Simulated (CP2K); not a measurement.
# AM1 run of C2H3N (2H-azirine)

Aim: the energy difference between two shapes of C2H3N (2H-azirine) at AM1, from 2 runs. 

Program for the calculation: CP2K 2026.2.

2 further runs of the same task are left out: 2 set aside as unsound or not needed.

### 1 The structure to begin with

C2H3N has 6 atoms, charge 0, and is taken as a singlet. SMILES: `C1=NC1`. Geometry: relaxed at GFN2-xTB.

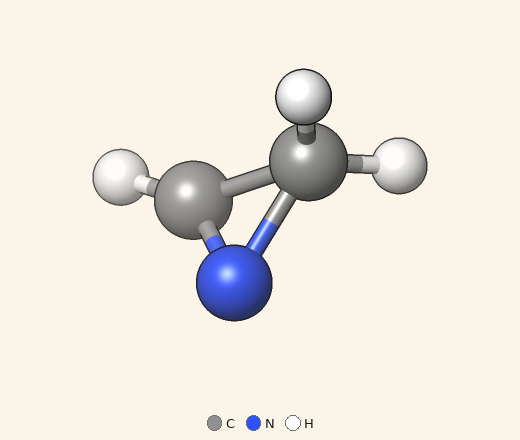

Viewed from a chosen angle; carbon grey, nitrogen blue, hydrogen white.

### 2 The energy at AM1

Contents of calc.inp:

```
&GLOBAL
    PROJECT calc
    RUN_TYPE ENERGY
    PRINT_LEVEL MEDIUM
&END GLOBAL

&FORCE_EVAL
    METHOD QS
    &DFT
        # Quickstep
        &QS
            METHOD AM1
            EPS_DEFAULT 1.0E-10
            &SE
                &COULOMB
                    CUTOFF [angstrom] 50
                    RC_RANGE [angstrom] 0
                &END COULOMB
                &EXCHANGE
                    CUTOFF [angstrom] 50
                    RC_RANGE [angstrom] 0
                &END EXCHANGE
            &END SE
        &END QS
        # cluster boundary conditions
        &POISSON
            PERIODIC NONE
            POISSON_SOLVER ANALYTIC
        &END POISSON
        # self-consistent field
        &SCF
            SCF_GUESS ATOMIC
            EPS_SCF 1.0E-06
            MAX_SCF 30
            &OT
                MINIMIZER DIIS
                PRECONDITIONER FULL_SINGLE_INVERSE
            &END OT
            &OUTER_SCF
                EPS_SCF 1.0E-06
                MAX_SCF 8
            &END OUTER_SCF
        &END SCF
        &PRINT
            &MOMENTS
                PERIODIC F
                REFERENCE COM
                MAX_MOMENT 1
            &END MOMENTS
            &MO_CUBES
                NLUMO 3
                NHOMO -1
                WRITE_CUBE F
            &END MO_CUBES
            &HIRSHFELD OFF
            &END HIRSHFELD
        &END PRINT
    &END DFT
    &SUBSYS
        # vacuum box
        &CELL
            ABC 12.5 12.1 11.9
            PERIODIC NONE
        &END CELL
        &COORD
            UNIT bohr
            C     -1.0465114    -1.0551664    -0.5485119
            N      0.7610305    -1.9643136     0.6693221
            C      0.7022600     0.8530224     0.3537945
            H     -2.7305220    -1.4800335    -1.5570020
            H      2.0697225     1.6781146    -0.9220352
            H      0.2440203     1.9683576     2.0044325
        &END COORD
        &TOPOLOGY
            &CENTER_COORDINATES
            &END CENTER_COORDINATES
        &END TOPOLOGY
    &END SUBSYS
&END FORCE_EVAL
```

Command:

```bash
$ OMP_NUM_THREADS=1 cp2k.psmp -i calc.inp -o calc.out
```

What it wrote:

```text
CP2K| version string:                                       CP2K version 2026.2
[...]
 GLOBAL| Method name                                                        CP2K
[...]
 GLOBAL| Run type                                                         ENERGY
[...]
                             - Atoms:                                          6
[...]
                             - Spherical basis functions:                     15
[...]
 Number of electrons:                                                         16
[...]
     1 OT DIIS     0.80E-01    0.0     0.44859062       -14.9453903369 -1.49E+01
[...]
    16 OT DIIS     0.80E-01    0.0     0.00000054       -18.4203959679 -3.20E-11
  *** SCF run converged in    16 steps ***
  Core-core repulsion energy [eV]:                            765.69758661916819
  Core Hamiltonian energy [eV]:                              -789.08368936011243
  Two-electron integral energy [eV]:                         -955.71672546112438
  Electronic energy [eV]:                                   -1266.94205209067468
  Total energy [eV]:                                         -501.24446547150643
  Atomic reference energy [eV]:                               504.72780690370791
  Heat of formation [kcal/mol]:                                80.32776807647161
[...]
 SE_DIPOLE| Moment [Debye]          1.36110702      -1.10333548       0.95826284
 SE_DIPOLE| Derivative [a.u.]       0.00000000       0.00000000       0.00000000
 *** WARNING in qs_scf_post_se.F:140 :: Printing of MO cube files not ***
 *** implemented for Semi-Empirical method.                           ***
 ENERGY| Total FORCE_EVAL ( QS ) energy [hartree]            -18.420395967871251
[...]
```

Run time: 2.2 s. Hardware: 1 thread of Intel Xeon Platinum 8259CL at 2.50GHz (Skylake/Cascade Lake), shared host; peak memory 0.18 GiB.

### 3 The distorted shape at the same level

Contents of qs.inp:

```
&GLOBAL
    PROJECT_NAME qs
    RUN_TYPE ENERGY
    PRINT_LEVEL MEDIUM
&END GLOBAL
&FORCE_EVAL
    METHOD QS
    &DFT
        &QS
            METHOD AM1
            EPS_DEFAULT 1.0E-10
            &SE
                &COULOMB
                    CUTOFF [angstrom] 50
                    RC_RANGE [angstrom] 0
                &END COULOMB
                &EXCHANGE
                    CUTOFF [angstrom] 50
                    RC_RANGE [angstrom] 0
                &END EXCHANGE
            &END SE
        &END QS
        &POISSON
            PERIODIC NONE
            POISSON_SOLVER ANALYTIC
        &END POISSON
        &SCF
            SCF_GUESS ATOMIC
            EPS_SCF 1.0E-06
            MAX_SCF 30
            &OT
                MINIMIZER DIIS
                PRECONDITIONER FULL_SINGLE_INVERSE
            &END OT
            &OUTER_SCF
                EPS_SCF 1.0E-06
                MAX_SCF 8
            &END OUTER_SCF
        &END SCF
        &PRINT
            &MOMENTS
                PERIODIC F
                REFERENCE COM
                MAX_MOMENT 1
            &END MOMENTS
            &MO_CUBES
                NLUMO 3
                NHOMO -1
                WRITE_CUBE F
            &END MO_CUBES
            &HIRSHFELD OFF
            &END HIRSHFELD
        &END PRINT
    &END DFT
    &SUBSYS
        &CELL
            ABC 12.5 12.1 11.9
            PERIODIC NONE
        &END CELL
        &COORD
            UNIT bohr
            C     -0.8716740    -0.8643910    -0.4583020
            N      0.7610305    -1.9643136     0.6693221
            C      0.7022600     0.8530224     0.3537945
            H     -2.7305220    -1.4800335    -1.5570020
            H      2.0697225     1.6781146    -0.9220352
            H      0.2440203     1.9683576     2.0044325
        &END COORD
        &TOPOLOGY
            &CENTER_COORDINATES
            &END CENTER_COORDINATES
        &END TOPOLOGY
    &END SUBSYS
&END FORCE_EVAL
```

Command:

```bash
$ OMP_NUM_THREADS=1 cp2k.psmp -i qs.inp > qs.out 2>&1
```

What it wrote:

```text
CP2K| version string:                                       CP2K version 2026.2
[...]
 GLOBAL| Method name                                                        CP2K
[...]
 GLOBAL| Run type                                                         ENERGY
[...]
                             - Atoms:                                          6
[...]
                             - Spherical basis functions:                     15
[...]
 Number of electrons:                                                         16
[...]
     1 OT DIIS     0.80E-01    0.0     0.45590986       -14.9461247990 -1.49E+01
[...]
    15 OT DIIS     0.80E-01    0.0     0.00000047       -18.3715740490 -2.60E-11
  *** SCF run converged in    15 steps ***
  Core-core repulsion energy [eV]:                            780.90242144055014
  Core Hamiltonian energy [eV]:                              -790.39321548028920
  Two-electron integral energy [eV]:                         -980.85031891284086
  Electronic energy [eV]:                                   -1280.81837493670969
  Total energy [eV]:                                         -499.91595349615943
  Atomic reference energy [eV]:                               504.72780690370791
  Heat of formation [kcal/mol]:                               110.96398445651333
[...]
 SE_DIPOLE| Moment [Debye]          1.38244692      -1.10001432       0.97127105
 SE_DIPOLE| Derivative [a.u.]       0.00000000       0.00000000       0.00000000
 *** WARNING in qs_scf_post_se.F:140 :: Printing of MO cube files not ***
 *** implemented for Semi-Empirical method.                           ***
 ENERGY| Total FORCE_EVAL ( QS ) energy [hartree]            -18.371574048987956
[...]
```

Wall time 2 s (1 thread of Intel Xeon Platinum 8259CL at 2.50GHz (Skylake/Cascade Lake), shared host); peak memory 0.19 GiB.

### 4 Outcome

At AM1:

```
                              quantity           value
             first shape: total energy    -18.42040 Eh
            first shape: dipole moment          2.00 D
        first shape: heat of formation   80.3 kcal/mol
         distorted shape: total energy    -18.37157 Eh
        distorted shape: dipole moment          2.02 D
    distorted shape: heat of formation  111.0 kcal/mol
energy change with the atoms displaced        1.329 eV
```

What this shows: With the atoms displaced the energy rises by 1.33 eV (31 kcal/mol). The first shape isn't relaxed at this level, so the change isn't measured from a minimum.
